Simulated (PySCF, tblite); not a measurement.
# C2H6O2SeSi2: geometry, infrared bands and NMR shifts

Wanted: the infrared bands and NMR shifts of C2H6O2SeSi2 (`O=CC(=O)[SiH2][SiH2][SeH]`), by calculation.

The runs use tblite 0.8.0 and PySCF 2.14.0, with density-fitted response routines of our own; the level of theory stands in each step. All values are computed, except where a source is named. Atoms are numbered from 0 throughout.

### Step 1. The starting structure

13 atoms, charge 0, multiplicity 1; geometry from: force field or distance geometry start.

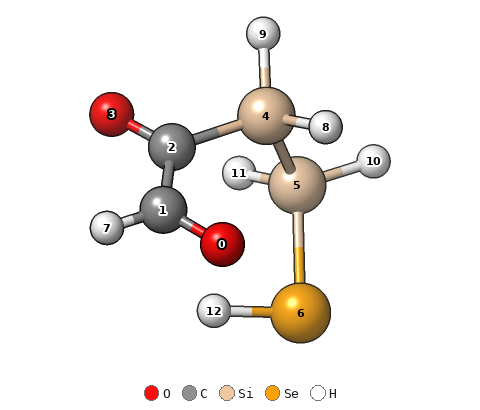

The starting geometry (oxygen red, carbon grey, silicon light orange, selenium orange, hydrogen white), atoms numbered.

### Step 2. Relaxing the molecule with GFN2-xTB

What the job is given:

```
{"job": {"kind": "relax", "xc": "GFN2-xTB", "basis": "xTB"}, "charge": 0, "multiplicity": 1}
O      0.413600     1.957600    -1.437800
C     -0.772200     1.803600    -1.015700
C     -1.249900     0.464700    -0.628300
O     -2.431000     0.350700    -0.196700
Si    -0.182400    -1.029200    -0.733400
Si     0.935200    -1.268300     1.171900
Se     2.209200     0.592900     1.544900
H     -1.413000     2.662300    -0.906800
H      0.776700    -0.880200    -1.849300
H     -1.017800    -2.218600    -0.966400
H      1.808200    -2.450600     1.084500
H     -0.018100    -1.442100     2.281300
H      0.937100     1.457700     1.634100
```

On the command line:

```
$ OMP_NUM_THREADS=1 python probes_run.py task.json out
```

One launch serves the whole session: the jobs run in the order shown.

What it wrote:

```text
step      E/eV     max force
  0    -599.57060    4.716
  1    -599.75681    5.085
  2    -599.95843    0.987
  3    -599.99045    0.734
  4    -600.01891    0.438
  5    -600.03062    0.374
  6    -600.05999    0.465
  7    -600.07376    0.404
  8    -600.08693    0.337
  9    -600.09653    0.268
 10    -600.10565    0.283
 11    -600.11313    0.327
 12    -600.11890    0.234
 13    -600.12212    0.139
 14    -600.12420    0.111
 15    -600.12659    0.167
 16    -600.12960    0.192
 17    -600.13291    0.174
 18    -600.13581    0.167
 19    -600.13800    0.115
 20    -600.13964    0.102
 21    -600.14122    0.132
 22    -600.14343    0.185
 23    -600.14692    0.206
 24    -600.15180    0.230
 25    -600.15707    0.252
 26    -600.16163    0.176
 27    -600.16475    0.168
 28    -600.16817    0.148
 29    -600.17414    0.217
 30    -600.18334    0.313
 31    -600.18205    1.015
 32    -600.19943    0.240
 33    -600.20470    0.212
 34    -600.20881    0.242
 35    -600.21048    0.115
 36    -600.21274    0.175
 37    -600.21698    0.186
 38    -600.22112    0.208
 39    -600.22564    0.199
 40    -600.22890    0.184
 41    -600.23105    0.105
 42    -600.23210    0.095
 43    -600.23299    0.109
 44    -600.23408    0.159
 45    -600.23599    0.186
 46    -600.23886    0.180
 47    -600.24151    0.170
 48    -600.24358    0.110
 49    -600.24485    0.110
 50    -600.24592    0.166
 51    -600.24739    0.241
 52    -600.25042    0.307
 53    -600.25539    0.413
 54    -600.26147    0.264
 55    -600.26675    0.521
 56    -600.27128    0.305
 57    -600.27498    0.121
 58    -600.27617    0.068
 59    -600.27712    0.064
 60    -600.27820    0.099
 61    -600.27912    0.118
 62    -600.27993    0.087
 63    -600.28070    0.085
 64    -600.28146    0.071
 65    -600.28204    0.062
 66    -600.28245    0.053
 67    -600.28274    0.039
 68    -600.28302    0.037
 69    -600.28343    0.069
 70    -600.28394    0.078
 71    -600.28454    0.068
 72    -600.28515    0.054
 73    -600.28567    0.077
 74    -600.28601    0.066
 75    -600.28622    0.048
 76    -600.28645    0.037
 77    -600.28683    0.049
 78    -600.28739    0.070
 79    -600.28808    0.089
 80    -600.28872    0.085
 81    -600.28913    0.054
 82    -600.28934    0.038
 83    -600.28952    0.046
 84    -600.28980    0.068
 85    -600.29027    0.088
 86    -600.29102    0.102
 87    -600.29182    0.080
 88    -600.29229    0.034
 89    -600.29245    0.037
 90    -600.29257    0.033
 91    -600.29276    0.034
 92    -600.29326    0.045
 93    -600.29372    0.054
 94    -600.29411    0.044
 95    -600.29430    0.035
 96    -600.29441    0.024
 97    -600.29448    0.020
 98    -600.29456    0.023
 99    -600.29466    0.029
100    -600.29483    0.050
101    -600.29508    0.062
102    -600.29534    0.056
103    -600.29549    0.034
104    -600.29554    0.014
105    -600.29556    0.015
106    -600.29561    0.015
107    -600.29571    0.023
108    -600.29584    0.028
109    -600.29592    0.016
110    -600.29596    0.011
111    -600.29597    0.012
112    -600.29599    0.013
113    -600.29603    0.025
114    -600.29610    0.027
115    -600.29621    0.030
116    -600.29630    0.021
117    -600.29634    0.012
118    -600.29636    0.016
119    -600.29637    0.015
120    -600.29641    0.021
121    -600.29649    0.025
122    -600.29660    0.035
123    -600.29677    0.042
124    -600.29702    0.049
125    -600.29737    0.058
126    -600.29783    0.067
127    -600.29830    0.059
128    -600.29863    0.042
129    -600.29874    0.068
130    -600.29876    0.133
131    -600.29889    0.090
132    -600.29918    0.038
133    -600.29932    0.038
134    -600.29962    0.114
135    -600.30005    0.115
136    -600.30141    0.101
137    -600.30251    0.077
138    -600.30258    0.240
139    -600.30016    0.509
140    -600.30444    0.180
141    -600.30518    0.085
142    -600.30585    0.123
143    -600.30788    0.061
144    -600.30821    0.278
145    -600.30910    0.201
146    -600.31047    0.076
147    -600.31173    0.149
148    -600.31306    0.209
149    -600.31438    0.109
150    -600.31544    0.081
151    -600.31700    0.097
152    -600.31914    0.155
153    -600.32006    0.127
154    -600.32098    0.085
155    -600.32158    0.094
156    -600.32123    0.176
157    -600.32222    0.055
158    -600.32251    0.088
159    -600.32300    0.061
160    -600.32358    0.072
161    -600.32386    0.110
162    -600.32408    0.089
163    -600.32444    0.073
164    -600.32474    0.080
165    -600.32513    0.092
166    -600.32552    0.094
167    -600.32600    0.088
168    -600.32647    0.058
169    -600.32690    0.046
170    -600.32740    0.043
171    -600.32781    0.041
172    -600.32812    0.038
173    -600.32844    0.054
174    -600.32867    0.073
175    -600.32883    0.083
176    -600.32897    0.065
177    -600.32916    0.035
178    -600.32936    0.030
179    -600.32951    0.029
180    -600.32969    0.041
181    -600.32990    0.048
182    -600.33015    0.040
183    -600.33037    0.032
184    -600.33051    0.034
185    -600.33062    0.039
186    -600.33076    0.043
187    -600.33094    0.043
188    -600.33117    0.054
189    -600.33140    0.060
190    -600.33159    0.047
191    -600.33173    0.023
192    -600.33180    0.021
193    -600.33184    0.011
194    -600.33185    0.011
195    -600.33185    0.005
```

Relaxation path: (not every step is listed)

```csv
step,energy from step 0 (eV),largest force (eV/Å)
0,0.0000,4.7160
1,-0.1862,5.0848
2,-0.3878,0.9870
3,-0.4198,0.7341
4,-0.4483,0.4381
5,-0.4600,0.3741
6,-0.4894,0.4649
7,-0.5032,0.4036
8,-0.5163,0.3370
26,-0.5910,0.1762
44,-0.6635,0.1585
62,-0.7093,0.0873
80,-0.7181,0.0851
98,-0.7240,0.0234
116,-0.7257,0.0214
134,-0.7290,0.1136
152,-0.7485,0.1549
170,-0.7568,0.0433
188,-0.7606,0.0542
190,-0.7610,0.0474
191,-0.7611,0.0235
192,-0.7612,0.0215
193,-0.7612,0.0110
194,-0.7613,0.0110
195,-0.7613,0.0047
```

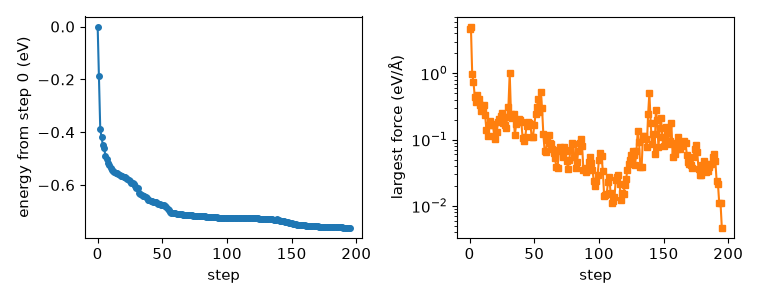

Energy and largest force along the relaxation.

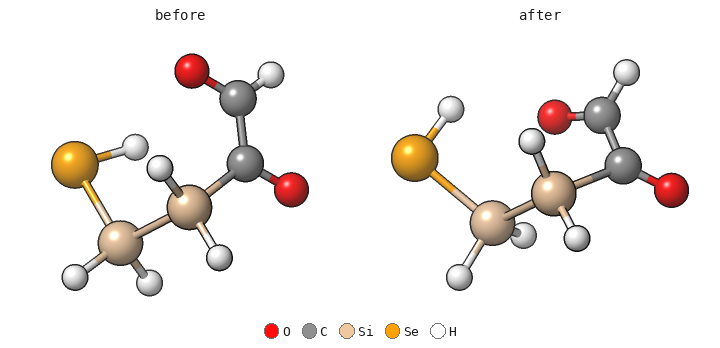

The geometry before (left) and after (right).

Distances of close pairs at the start and the end, largest changes first:

```csv
bond,before (Å),after (Å),change (Å)
Si4–Si5,2.222,2.345,+0.123
Se6–H12,1.541,1.426,-0.115
C2–Si4,1.839,1.939,+0.099
C2–O3,1.263,1.205,-0.058
O0–C1,1.268,1.216,-0.052
C1–H7,1.077,1.105,+0.028
Si5–H11,1.473,1.460,-0.013
Si4–H8,1.479,1.466,-0.013
```

The next job starts from the end point, and lists it.

### Step 3. Infrared spectrum with GFN2-xTB

What the job is given:

```
{"job": {"kind": "ir", "xc": "GFN2-xTB", "basis": "xTB"}, "charge": 0, "multiplicity": 1}
O     -0.046639     1.626811     0.357382
C     -0.974821     1.525099    -0.421738
C     -1.603105     0.235942    -0.731605
O     -2.768659    -0.070087    -0.738054
Si    -0.155537    -1.029082    -0.980704
Si     0.786251    -0.928390     1.164603
Se     2.756849     0.223742     1.219074
H     -1.251231     2.359590    -1.090703
H      0.686028    -0.476278    -2.046744
H     -0.786218    -2.258828    -1.452185
H      1.246636    -2.276909     1.521158
H     -0.088770    -0.438947     2.225674
H      2.194828     1.507824     0.956115
```

What it wrote:

```text
mode    cm-1     km/mol
  1      41.6      1.54
  2      64.1      4.46
  3      79.1      8.41
  4      90.8      1.24
  5     158.3     11.04
  6     172.5      3.94
  7     217.1     28.19
  8     289.9     14.31
  9     309.3     21.51
 10     336.2     31.72
 11     394.1     10.77
 12     431.7     37.54
 13     440.6     15.29
 14     513.8     25.32
 15     541.3     50.29
 16     574.4    158.41
 17     588.2     26.80
 18     605.5    163.71
 19     654.2    148.89
 20     702.9    236.72
 21     770.7    228.65
 22     790.3    137.49
 23     835.7     94.45
 24     960.3     19.84
 25    1292.0     10.16
 26    1655.2    230.06
 27    1753.8    389.28
 28    2161.9    133.09
 29    2202.3    282.14
 30    2233.5    167.26
 31    2271.5    228.05
 32    2288.3    244.89
 33    2788.6     55.04
```

Which atoms move in the most intense modes:

```csv
cm⁻¹,km/mol,atoms
703,236.7,"H10 47 %, H12 25 %"
771,228.7,"H8 40 %, H9 34 %, H10 10 %"
1655,230.1,"C1 56 %, O0 39 %"
1754,389.3,"C2 59 %, O3 36 %"
2202,282.1,H10 90 %
2234,167.3,H8 94 %
2272,228.1,H11 93 %
2288,244.9,H9 95 %
```

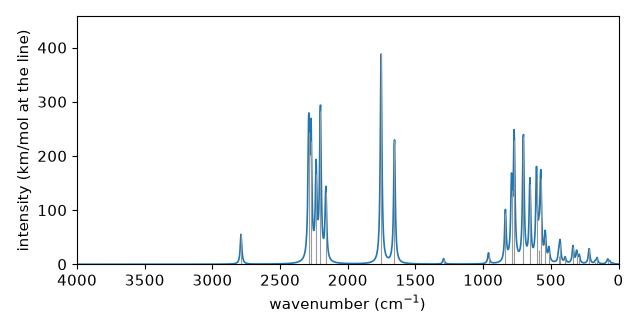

The infrared spectrum from these modes, unscaled. Lines are broadened to a width of 14 cm⁻¹ (Lorentzian).

### Step 4. Shielding tensors: PBE0/pcSseg-1

The job, as its differences from that of step 3:

```diff
@@ -1,2 +1,2 @@
-{"job": {"kind": "ir", "xc": "GFN2-xTB", "basis": "xTB"}, "charge": 0, "multiplicity": 1}
+{"job": {"kind": "nmr", "xc": "PBE0", "basis": "pcSseg-1"}, "charge": 0, "multiplicity": 1}
 O     -0.046639     1.626811     0.357382
```

With the program's defaults for keys left out, this is: GIAO PBE0/pcSseg-1 NMR shielding, non-relativistic, gas phase.

What it wrote:

```text
coarse grid: 55712 points
cycle   1  E = -3209.4859752522  dE = -4.392e-02  |g| = 1.194e+00  |ddm| = 3.518e+00
cycle   2  E = -3208.6026832712  dE =  8.833e-01  |g| = 2.380e+00  |ddm| = 2.685e+00
cycle   3  E = -3209.6879216568  dE = -1.085e+00  |g| = 2.714e-01  |ddm| = 2.157e+00
cycle   4  E = -3209.6994471495  dE = -1.153e-02  |g| = 6.846e-02  |ddm| = 1.961e-01
cycle   5  E = -3209.7000699383  dE = -6.228e-04  |g| = 2.141e-02  |ddm| = 6.404e-02
cycle   6  E = -3209.7001598821  dE = -8.994e-05  |g| = 9.376e-03  |ddm| = 2.341e-02
cycle   7  E = -3209.7001737591  dE = -1.388e-05  |g| = 3.657e-03  |ddm| = 9.508e-03
cycle   8  E = -3209.7001766906  dE = -2.931e-06  |g| = 9.674e-04  |ddm| = 3.728e-03
final grid: 113992 points
cycle   9  E = -3209.7002542473  dE =  3.428e-07  |g| = 1.822e-03  |ddm| = 3.033e-03
cycle  10  E = -3209.7002520578  dE =  2.189e-06  |g| = 3.902e-03  |ddm| = 4.192e-03
cycle  11  E = -3209.7002548977  dE = -2.840e-06  |g| = 2.236e-04  |ddm| = 2.704e-03
cycle  12  E = -3209.7002549106  dE = -1.289e-08  |g| = 2.805e-05  |ddm| = 2.701e-04
cycle  13  E = -3209.7002549115  dE = -8.777e-10  |g| = 2.033e-05  |ddm| = 1.205e-04
converged SCF energy = -3209.7002549115

GIAO shielding tensors (ppm)
atom      isotropic    diamagn.    paramagn.     s11        s22        s33       span
  0 O     -338.555     402.788    -741.342   -907.626   -455.616    347.578   1255.204
  1 C      -18.028     251.088    -269.116   -137.179    -17.576    100.670    237.848
  2 C      -69.554     260.040    -329.594   -203.395    -79.535     74.267    277.662
  3 O     -590.962     396.059    -987.021  -1673.234   -473.426    373.774   2047.008
  4 Si     409.238     881.707    -472.470    374.239    418.064    435.411     61.172
  5 Si     413.561     878.140    -464.579    356.252    427.196    457.236    100.984
  6 Se    2207.086    3001.524    -794.438   1887.065   2134.803   2599.389    712.324
  7 H       21.985      27.420      -5.435     18.398     21.348     26.208      7.810
  8 H       27.207      29.758      -2.552     24.728     26.550     30.342      5.614
  9 H       27.848      29.837      -1.989     24.831     25.192     33.522      8.691
 10 H       26.822      28.026      -1.204     22.369     25.365     32.732     10.363
 11 H       26.420      28.874      -2.454     21.986     24.869     32.404     10.418
 12 H       30.641      31.317      -0.676     19.617     25.294     47.011     27.394
```

It took 64 s on 1 thread of Arm Neoverse N1, shared host; peak memory 0.98 GiB.

The references, computed at this level on geometries of the same kind, shield at (ppm): 1H TMS 31.72, 13C TMS 186.9, 29Si TMS 349.2, 17O H2O 336.1, 77Se Me2Se 1758. Their shielding less the atom's gives the shift. The references are single molecules in the gas phase, so shifts against H2O, NH3, PH3, H3PO4 or CFCl3 are not on the usual liquid scales and can be off by tens of ppm. Atoms listed in one row are averaged.

```csv
atoms,environment,σ (ppm),δ (ppm)
C2,carbonyl carbon,-69.6,256.5
C1,aldehyde carbonyl carbon,-18.0,205.0
H7,hydrogen on an aldehyde carbonyl carbon,21.98,9.73
"H10, H11","hydrogen on a silicon bonded to Se, Si",26.62,5.10
"H8, H9","hydrogen on a silicon bonded to C, Si",27.53,4.19
H12,hydrogen on a selenium bonded to Si,30.64,1.08
O3,carbonyl oxygen,-591.0,927.0
O0,aldehyde oxygen,-338.6,674.6
Si4,"silicon bonded to C, Si, 2 H",409.2,-60.1
Si5,"silicon bonded to Se, Si, 2 H",413.6,-64.4
Se6,"selenium bonded to Si, H",2207,-449
```

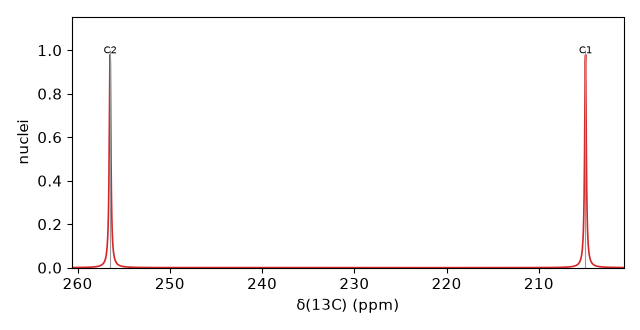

13C lines at the computed shifts, without couplings. Lines are broadened to a width of 0.21 ppm (Lorentzian).

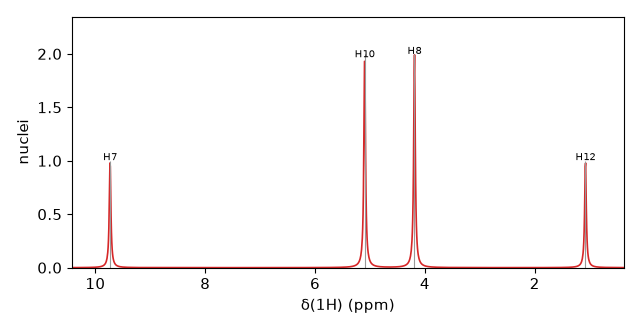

1H lines at the computed shifts, without couplings. Lines are broadened to a width of 0.03 ppm (Lorentzian).

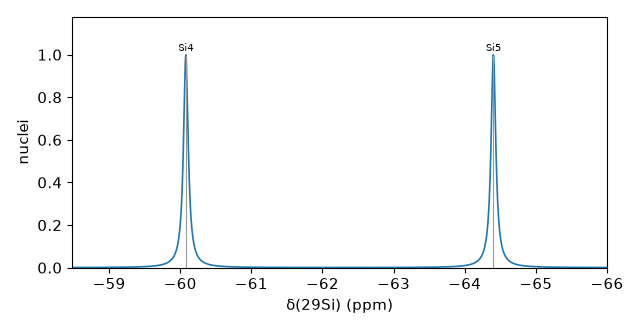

29Si lines at the computed shifts, without couplings. Lines are broadened to a width of 0.08 ppm (Lorentzian).

Charges from the same density, by scheme (e):

```csv
atoms,Mulliken,IAO,Hirshfeld,ESP fit
O0,-0.37,-0.37,-0.15,-0.40
C1,0.31,0.22,0.14,0.40
C2,-0.03,0.11,0.07,0.29
O3,-0.31,-0.34,-0.20,-0.40
Si4,0.29,0.38,0.23,0.31
Si5,0.36,0.37,0.20,0.07
Se6,-0.41,-0.22,-0.10,-0.26
```

ESP fit charges:

O0 -0.40; C1 0.40; C2 0.29; O3 -0.40; Si4 0.31; Si5 0.07; Se6 -0.26; H7 0.02; H8 -0.11; H9 -0.07; H10 0.00; H11 -0.01; H12 0.17

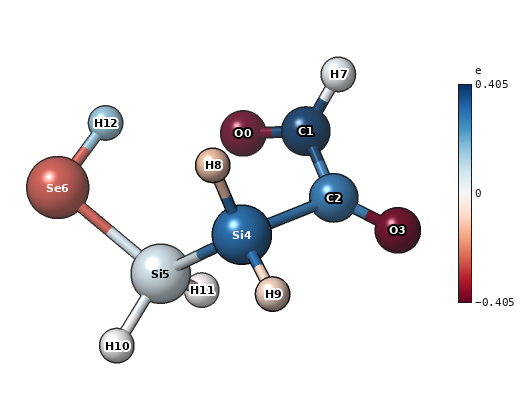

ESP fit charges, as colours on the atoms.

Mayer bond orders: O0–C1 1.90, C1–C2 0.88, C2–O3 1.96, C2–Si4 0.81, Si4–Si5 0.83, Si5–Se6 0.95.

### Step 5. What came out

| quantity | value |
| --- | --- |
| strongest single infrared mode (GFN2-xTB) | 1754 cm⁻¹, 389 km/mol |
| zero-point energy (GFN2-xTB) | 41.8 kcal/mol |
| 13C shifts against TMS (PBE0/pcSseg-1) | 256.5, 205.0 ppm |
| 1H shifts against TMS (PBE0/pcSseg-1, means over atoms taken as alike) | 9.73, 5.10, 4.19, 1.08 ppm |
| 17O shifts against H2O (PBE0/pcSseg-1) | 927.0, 674.6 ppm |
| 29Si shifts against TMS (PBE0/pcSseg-1) | -60.1, -64.4 ppm |
| 77Se shifts against Me2Se (PBE0/pcSseg-1) | -449 ppm |

**Reading.** Relaxing lowered the energy by 0.761 eV in 195 steps; the close pair that moved most is Si4–Si5, from 2.222 to 2.345 Å. All 33 modes are real, so the xTB geometry is a minimum. The strongest single mode, at 1754 cm⁻¹, moves mainly C2 and O3. Unscaled tight-binding wavenumbers are off by several per cent, some by more. Its intensities can rank the bands wrongly. H7 (hydrogen on an aldehyde carbonyl carbon) lies farthest downfield among hydrogen, at 9.73 ppm; the C=O anisotropy and electron withdrawal place aldehyde protons far downfield. At PBE0/pcSseg-1: Shielding is most anisotropic at O3 (span 2047 ppm, paramagnetic term -987 ppm). Spin-orbit coupling is left out, which matters for shieldings and couplings at and beside the heavy atoms.
